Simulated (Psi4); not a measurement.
Single-point calculation, with input and output: C₂H₅Si

System: C₂H₅Si, multiplicity 2.
Method: PBE0/def2-SVP, UKS, dispersion D4 (Psi4 1.11).

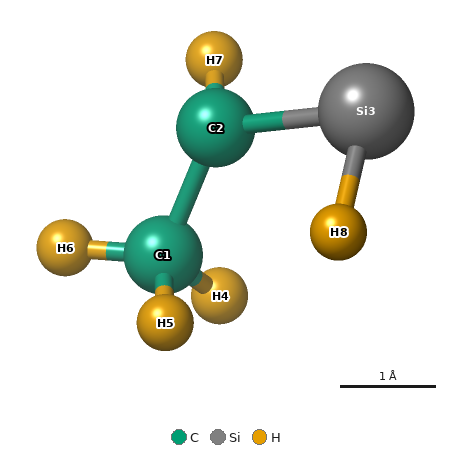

**Figure 1.** The structure as given in the input (ball-and-stick view, seen at a tilt; atoms are numbered from 1 in the order of the input). Bond lengths as drawn: C–C 1.51 Å, C–H 1.09 to 1.10 Å, C–Si 1.90 Å and H–Si 1.53 Å.

**Input file (job.py)**
```python
import psi4

psi4.set_memory(1600000000)
psi4.set_num_threads(1)
psi4.set_output_file('c2h5si.out', False)

m = psi4.geometry("""
0 2
C     -0.253100     0.907000    -1.062800
C      0.097600    -0.436300    -0.460200
Si    -1.169000    -1.505700     0.467600
H     -0.840100     0.787500    -1.976500
H     -0.850600     1.498900    -0.364400
H      0.640200     1.486400    -1.322400
H      0.694200    -1.034400    -1.150400
H     -1.874800    -0.288600     1.067000
symmetry c1
""")

psi4.set_options({
    'basis': 'def2-SVP',
    'reference': 'uks',
})

e, wfn = psi4.energy("pbe0-d4", molecule=m, return_wfn=True)
print(f'pbe0-d4 energy: {e:.10f} Eh')
```

Command:
```bash
python job.py
```

**Log**
```
Psi4 1.11 release

   => Loading Basis Set <=

    Name: DEF2-SVP
    Role: ORBITAL
    Keyword: BASIS

   => PBE0-D4(BJ,EEQ)ATM: Empirical Dispersion <=

        a1 =       0.400856
        a2 =       5.029288
       alp =      16.000000
        s6 =       1.000000
        s8 =       1.200655
        s9 =       1.000000
        ga =       3.000000
        gc =       2.000000
        wf =       6.000000

         ---------------------------------------------------------
                                   SCF
                              UKS Reference
                        1 Threads,   1525 MiB Core
         ---------------------------------------------------------

  ==> Geometry <==

    Molecular point group: c1
    Full point group: C1

    Geometry (in Angstrom), charge = 0, multiplicity = 2:

       Center              X                  Y                   Z               Mass
    ------------   -----------------  -----------------  -----------------  -----------------
         C            0.392675785122     1.503454638787    -0.905475756496    12.000000000000
         C            0.743375785122     0.160154638787    -0.302875756496    12.000000000000
         SI          -0.523224214878    -0.909245361213     0.624924243504    27.976926534650
         H           -0.194324214878     1.383954638787    -1.819175756496     1.007825032230
         H           -0.204824214878     2.095354638787    -0.207075756496     1.007825032230
         H            1.285975785122     2.082854638787    -1.165075756496     1.007825032230
         H            1.339975785122    -0.437945361213    -0.993075756496     1.007825032230
         H           -1.229024214878     0.307854638787     1.224324243504     1.007825032230

  Running in c1 symmetry.

  Rotational constants: A =      1.20995  B =      0.16807  C =      0.15382 [cm^-1]
  Rotational constants: A =  36273.37360  B =   5038.72153  C =   4611.28472 [MHz]
  Nuclear repulsion =   87.030626940356910

  Charge       = 0
  Multiplicity = 2
  Electrons    = 31
  Nalpha       = 16
  Nbeta        = 15

  ==> Algorithm <==

  SCF Algorithm Type is DF.
  DIIS enabled.
  MOM disabled.
  Fractional occupation disabled.
  Guess Type is SAD.
  Energy threshold   = 1.00e-06
  Density threshold  = 1.00e-06
  Integral threshold = 1.00e-12

  ==> Primary Basis <==

  Basis Set: DEF2-SVP
    Blend: DEF2-SVP
    Number of shells: 35
    Number of basis functions: 71
    Number of Cartesian functions: 74
    Spherical Harmonics?: true
    Max angular momentum: 2

  ==> DFT Potential <==

   => LibXC <=

    Version 7.1.2

   => Composite Functional: PBE0-D4BJEEQATM <=

    PBE0-d4bjeeqatm Hyb-GGA Exchange-Correlation Functional

    Deriv               =              1
    GGA                 =           TRUE
    Meta                =          FALSE

    Exchange Hybrid     =           TRUE
    MP2 Hybrid          =          FALSE

   => Exchange Functionals <=

    0.7500   Perdew, Burke & Ernzerhof

   => Exact (HF) Exchange <=

    0.2500               HF

   => Correlation Functionals <=

    1.0000   Perdew, Burke & Ernzerhof

   => LibXC Density Thresholds  <==

    XC_HYB_GGA_XC_PBEH:  1.00E-15

   => Molecular Quadrature <=

    Radial Scheme          =       TREUTLER
    Pruning Scheme         =           NONE
    Nuclear Scheme         =       TREUTLER

    Blocking Scheme        =         OCTREE
    BS radius alpha        =              1
    Pruning alpha          =              1
    Radial Points          =             75
    Spherical Points       =            302
    Total Points           =         172673
    Total Blocks           =           1337
    Max Points             =            256
    Max Functions          =             70
    Weights Tolerance      =       1.00E-15

   => Loading Basis Set <=

    Name: (DEF2-SVP AUX)
    Role: JKFIT
    Keyword: DF_BASIS_SCF

  ==> Integral Setup <==

  DFHelper Memory: AOs need 0.016 GiB; user supplied 0.806 GiB.
  SCF_SUBTYPE=INCORE selected. In-core MEM_DF algorithm will be used.
  Using in-core AOs.

  ==> MemDFJK: Density-Fitted J/K Matrices <==

    J tasked:                   Yes
    K tasked:                   Yes
    wK tasked:                   No
    Memory [MiB]:               825
    Algorithm:                 Core
    Schwarz Cutoff:           1E-12
    Mask sparsity (%):       0.4761
    Fitting Condition:        1E-10

   => Auxiliary Basis Set <=

  Basis Set: (DEF2-SVP AUX)
    Blend: DEF2-UNIVERSAL-JKFIT
    Number of shells: 118
    Number of basis functions: 368
    Number of Cartesian functions: 433
    Spherical Harmonics?: true
    Max angular momentum: 4

  Cached 100.0% of DFT collocation blocks in 0.311 [GiB].

  Minimum eigenvalue in the overlap matrix is 4.7108915593E-03.
  Reciprocal condition number of the overlap matrix is 8.4343217915E-04.
    Using symmetric orthogonalization.

  ==> Pre-Iterations <==

  SCF Guess: Superposition of Atomic Densities via on-the-fly atomic UHF (no occupation information).

   -------------------------
    Irrep   Nso     Nmo
   -------------------------
     A         71      71
   -------------------------
    Total      71      71
   -------------------------

  ==> Iterations <==

                           Total Energy        Delta E     RMS |[F,P]|

   @DF-UKS iter SAD:  -367.59020145625334   -3.67590e+02   0.00000e+00
   @DF-UKS iter   1:  -367.75454845211448   -1.64347e-01   1.16924e-02 ADIIS/DIIS
   @DF-UKS iter   2:  -365.49932203791167    2.25523e+00   2.44150e-02 ADIIS/DIIS
   @DF-UKS iter   3:  -368.19325043045365   -2.69393e+00   1.88278e-03 ADIIS/DIIS
   @DF-UKS iter   4:  -368.19345692914618   -2.06499e-04   2.31627e-03 ADIIS/DIIS
   @DF-UKS iter   5:  -368.21413027737077   -2.06733e-02   7.49314e-04 ADIIS/DIIS
   @DF-UKS iter   6:  -368.21723759253069   -3.10732e-03   5.81917e-04 ADIIS/DIIS
   @DF-UKS iter   7:  -368.22051665410049   -3.27906e-03   2.63716e-04 ADIIS/DIIS
   @DF-UKS iter   8:  -368.22280831886673   -2.29166e-03   1.73793e-04 ADIIS/DIIS
   @DF-UKS iter   9:  -368.22449877834998   -1.69046e-03   5.02945e-05 DIIS
   @DF-UKS iter  10:  -368.22450690599595   -8.12765e-06   5.46286e-05 DIIS
   @DF-UKS iter  11:  -368.22454196469988   -3.50587e-05   1.43087e-05 DIIS
   @DF-UKS iter  12:  -368.22454445621702   -2.49152e-06   3.06521e-06 DIIS
   @DF-UKS iter  13:  -368.22454458784239   -1.31625e-07   1.82205e-06 DIIS
   @DF-UKS iter  14:  -368.22454465198695   -6.41446e-08   5.19606e-07 DIIS
  Energy and wave function converged.

  ==> Post-Iterations <==

   Electrons on quadrature grid:
      Nalpha   =   16.0000118807 ; deviation = 1.188e-05
      Nbeta    =   15.0000119456 ; deviation = 1.195e-05
      Ntotal   =   31.0000238263 ; deviation = 2.383e-05

   @Spin Contamination Metric:   9.513070384E-02
   @S^2 Expected:                7.500000000E-01
   @S^2 Observed:                8.451307038E-01
   @S   Expected:                5.000000000E-01
   @S   Observed:                5.000000000E-01

    Orbital Energies [Eh]
    ---------------------

    Alpha Occupied:

       1A    -66.240163     2A    -10.263439     3A    -10.242072
       4A     -5.331943     5A     -3.673595     6A     -3.666626
       7A     -3.664196     8A     -0.782987     9A     -0.629909
      10A     -0.501929    11A     -0.445503    12A     -0.432246
      13A     -0.394063    14A     -0.319662    15A     -0.260255
      16A     -0.241891

    Alpha Virtual:

      17A     -0.069661    18A      0.042166    19A      0.083024
      20A      0.111027    21A      0.128066    22A      0.143274
      23A      0.162266    24A      0.196874    25A      0.226258
      26A      0.376776    27A      0.380450    28A      0.403915
      29A      0.431606    30A      0.442268    31A      0.458696
      32A      0.482786    33A      0.502986    34A      0.542837
      35A      0.561374    36A      0.626134    37A      0.632396
      38A      0.664550    39A      0.679962    40A      0.695429
      41A      0.701544    42A      0.714530    43A      0.735902
      44A      0.787694    45A      0.888093    46A      0.911819
      47A      1.166348    48A      1.290628    49A      1.463077
      50A      1.512300    51A      1.537065    52A      1.570808
      53A      1.589828    54A      1.724692    55A      1.762780
      56A      1.787199    57A      1.830120    58A      1.846389
      59A      1.911762    60A      2.062750    61A      2.092282
      62A      2.117457    63A      2.212517    64A      2.242710
      65A      2.446764    66A      2.536366    67A      2.552308
      68A      2.768291    69A      2.917148    70A      2.947900
      71A      2.992765

    Beta Occupied:

       1A    -66.239346     2A    -10.252123     3A    -10.242520
       4A     -5.330859     5A     -3.671082     6A     -3.666051
       7A     -3.663105     8A     -0.768614     9A     -0.609334
      10A     -0.492847    11A     -0.432682    12A     -0.423077
      13A     -0.389980    14A     -0.310616    15A     -0.238274

    Beta Virtual:

      16A     -0.121488    17A     -0.029856    18A      0.050449
      19A      0.088263    20A      0.118113    21A      0.134582
      22A      0.149147    23A      0.165104    24A      0.203848
      25A      0.236018    26A      0.382775    27A      0.388166
      28A      0.418777    29A      0.432758    30A      0.452476
      31A      0.478517    32A      0.485974    33A      0.535839
      34A      0.556655    35A      0.578071    36A      0.638603
      37A      0.649156    38A      0.671315    39A      0.689492
      40A      0.698674    41A      0.705156    42A      0.726636
      43A      0.745778    44A      0.799031    45A      0.895147
      46A      0.919358    47A      1.175078    48A      1.299384
      49A      1.473686    50A      1.526854    51A      1.541620
      52A      1.573933    53A      1.593705    54A      1.739638
      55A      1.771788    56A      1.794808    57A      1.844125
      58A      1.850629    59A      1.934040    60A      2.073239
      61A      2.107521    62A      2.138121    63A      2.235634
      64A      2.253910    65A      2.454178    66A      2.545833
      67A      2.556600    68A      2.773966    69A      2.922797
      70A      2.952188    71A      2.996136

    Final Occupation by Irrep:
              A
    DOCC [    15 ]
    SOCC [     1 ]
    NA   [    16 ]
    NB   [    15 ]

  @DF-UKS Final Energy:  -368.22454465198695

   => Energetics <=

    Nuclear Repulsion Energy =             87.0306269403569104
    One-Electron Energy =                -678.7791462852311497
    Two-Electron Energy =                 248.7157967425985419
    DFT Exchange-Correlation Energy =     -25.1875752804814539
    Empirical Dispersion Energy =          -0.0042467692298023
    VV10 Nonlocal Energy =                  0.0000000000000000
    Total Energy =                       -368.2245446519869461

  UHF NO Occupations:
  HONO-2 :   14  A 1.9993353
  HONO-1 :   15  A 1.9526042
  HONO-0 :   16  A 1.0000000
  LUNO+0 :   17  A 0.0473958
  LUNO+1 :   18  A 0.0006647
  LUNO+2 :   19  A 0.0002295
  LUNO+3 :   20  A 0.0001536

Computation Completed

Properties will be evaluated at   0.000000,   0.000000,   0.000000 [a0]

Properties computed using the SCF density matrix

 Multipole Moments:

 ------------------------------------------------------------------------------------
     Multipole            Electronic (a.u.)      Nuclear  (a.u.)        Total (a.u.)
 ------------------------------------------------------------------------------------

 L = 1.  Multiply by 2.5417464519 to convert [e a0] to [Debye]
 Dipole X            :         -0.7252258            0.9239803            0.1987545
 Dipole Y            :         -4.6957629            5.0725801            0.3768172
 Dipole Z            :          2.3709991           -2.7613594           -0.3903602
 Magnitude           :                                                    0.5778198

 ------------------------------------------------------------------------------------

	total time  =         12 seconds =       0.20 minutes
```

**Standard output**
```
pbe0-d4 energy: -368.2245446520 Eh
```

**Summary**

```json
{"quantity": "outcome", "value": "converged"}
{"quantity": "total energy", "value": "−368.224545 hartree"}
{"quantity": "dispersion energy", "value": "−0.004247 hartree"}
{"quantity": "basis functions", "value": "71"}
{"quantity": "⟨S²⟩", "value": "0.845"}
{"quantity": "dipole moment", "value": "1.47 D"}
{"quantity": "hardware", "value": "1 thread of Intel Xeon (Sapphire Rapids), 32 GiB of memory available, shared host"}
{"quantity": "wall time", "value": "14 s"}
{"quantity": "peak memory", "value": "0.55 GiB"}
```

**Remarks**

⟨S²⟩ is 0.85 against 0.75 for a pure state: the solution is spin-contaminated.
